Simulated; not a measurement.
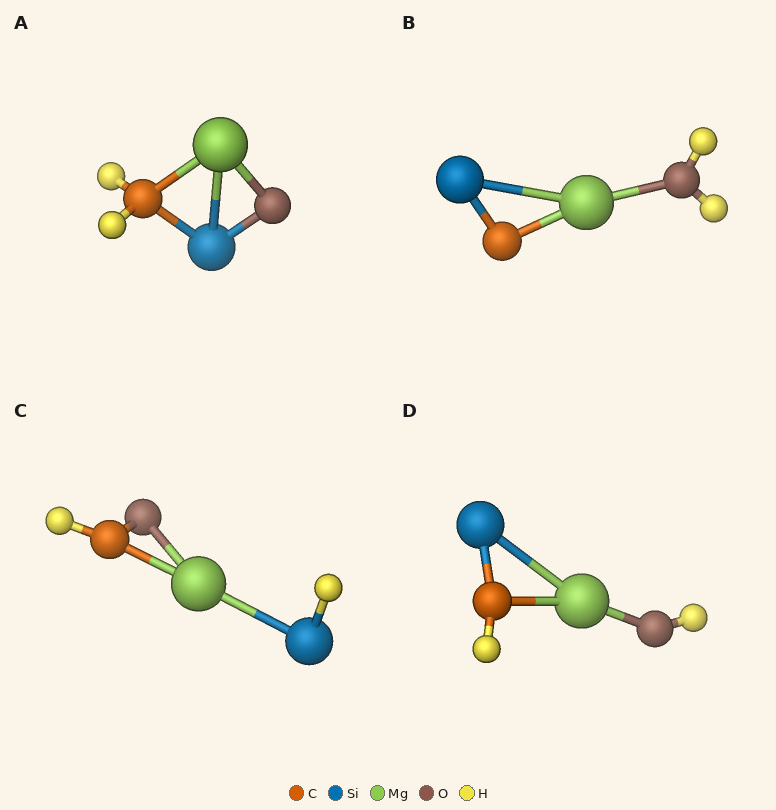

4 stationary structures of one formula. Geometries: PBE-D4/def2-SVP. Electronic energies: PBE-D4/def2-SVP, without zero-point energy. No frequency run is at hand to confirm each as a minimum.

### Which is lowest in energy, and by how much?

A is lowest (Cs); D lies 0.904 eV above it, C lies 3.169 eV above it (C1), B lies 3.455 eV above it (Cs).

Timing: 4 timed runs behind this (inputs of 6 atoms) needed 15 to 36 s of wall time each, on 2 threads of Arm Neoverse V1. The hosts were shared, and the program was a development build.
